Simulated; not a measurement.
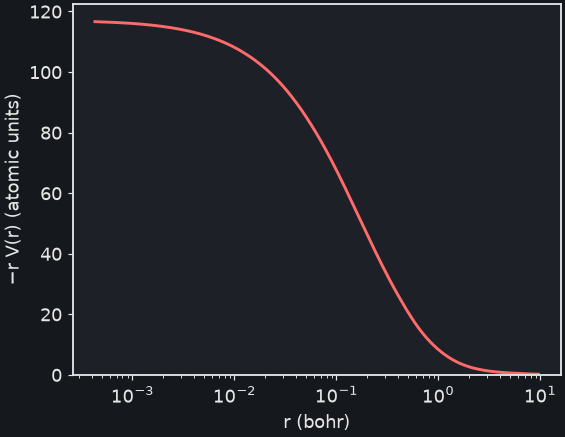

The neutral tennessine atom; electrons: [Rn] 5f14 6d10 7s2 7p5 (high spin). The calculation used the in-house radial solver at this level: scalar-relativistic Kohn-Sham, BLYP, spin-polarised, spherical densities, finite nucleus.

```
Z 117
configuration [Rn] 5f14 6d10 7s2 7p5 6f0 7d0
relativity scalar-relativistic
functional b88,lyp
spin polarised
nucleus finite rms 6.1289 fm
c 137.035999084
```

Launched within a batch that task.json describes:
```bash
python run_ks.py task.json out
```

The plot shows the screened charge −r V(r) of the Kohn-Sham potential of spin up.

> Read the plot.

Close to the nucleus it reaches 117, near the nuclear charge 117; inside the finite nucleus, left of the plot, it would fall to zero. It falls through 58.5, midway between the nuclear and the ionic charge, at r = 0.14 bohr, and stands at 0.20 at the end of the plot (r = 9.5 bohr); the net charge is 0. The exact potential would level off one unit above the net charge.

Cost: the run behind this needed 0.5 s on one thread (processor not recorded).
